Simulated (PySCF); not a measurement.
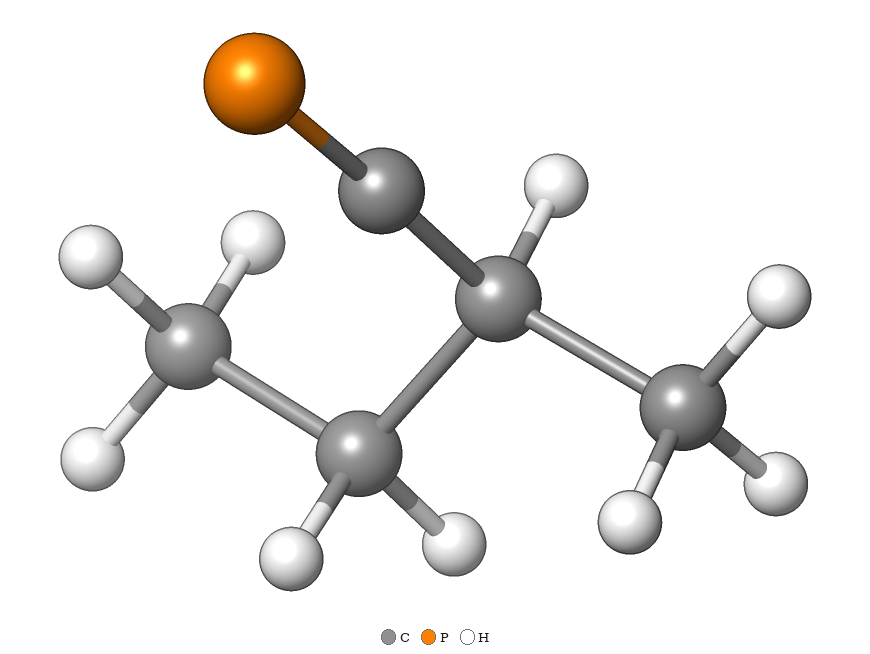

The computed structure is the end point of a GFN2-xTB optimisation. No frequency run is at hand to confirm it as a minimum. Method: B3LYP/def2-SVPD, gas phase (PySCF 2.14.0). Excitations: vertical, linear response.

**Estimate the dipole moment.**

1.58 D.

**Give the brightest of the 8 lowest singlets at this level.**

7.12 eV.

**Estimate the LUMO energy (Kohn–Sham orbital).**

−1.12 eV.

**What is the lowest vertical singlet excitation?**

4.40 eV.

The geometry is semi-empirical. Around P such bond lengths and angles can be off by a tenth of an ångström or more and by several degrees, and values that hang on the shape move with them.

Cost: the TDDFT B3LYP/def2-SVPD run behind this (15 atoms in its input) took 69 s of wall time on one thread (processor not recorded).
